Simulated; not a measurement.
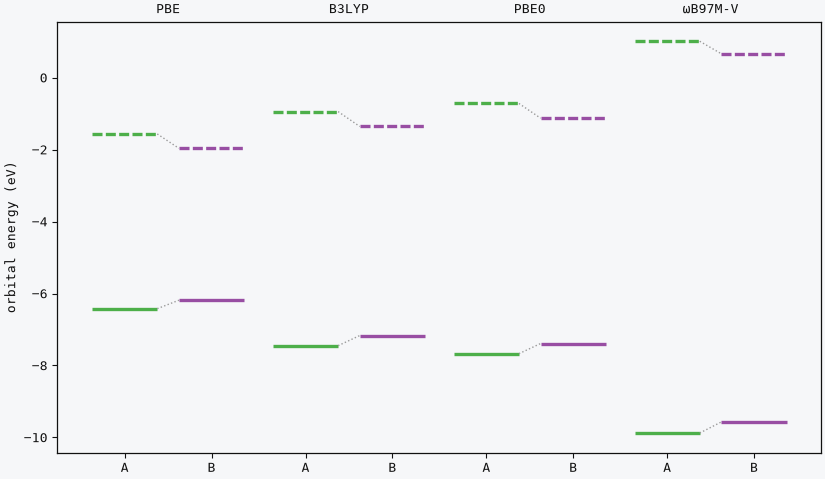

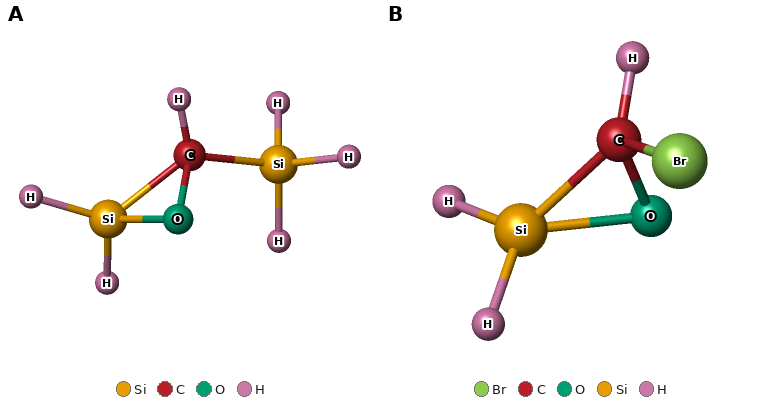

One change: A, CH₆OSi₂ (SMILES [SiH3][C@@H]1O[SiH2]1), becomes B, CH₃BrOSi (SMILES Br[C@H]1O[SiH2]1). SiH₃ on C is replaced by Br. HOMO (solid) and LUMO (dashed) computed in def2-TZVPP at PBE0-D4/def2-TZVP geometries, both minima by their frequencies, gas phase. Empty levels above zero depend strongly on the basis.

Question: What does the change do to HOMO and LUMO?

Answer: PBE: the HOMO rises by 0.24 eV, the LUMO falls by 0.40 eV, and the separation goes from 4.86 to 4.22 eV. B3LYP: the HOMO rises by 0.28 eV, the LUMO falls by 0.41 eV, and the separation goes from 6.51 to 5.81 eV. PBE0: the HOMO rises by 0.28 eV, the LUMO falls by 0.41 eV, and the separation goes from 6.96 to 6.26 eV. ωB97M-V: the HOMO rises by 0.31 eV, the LUMO falls by 0.35 eV, and the separation goes from 10.89 to 10.23 eV.

Question: Do the functionals agree on the effect?

Answer: They agree on the direction for both levels; the HOMO shift lies between 0.24 and 0.31 eV and the LUMO shift between −0.41 and −0.35 eV, while the separations themselves differ by up to 6.0 eV between functionals.
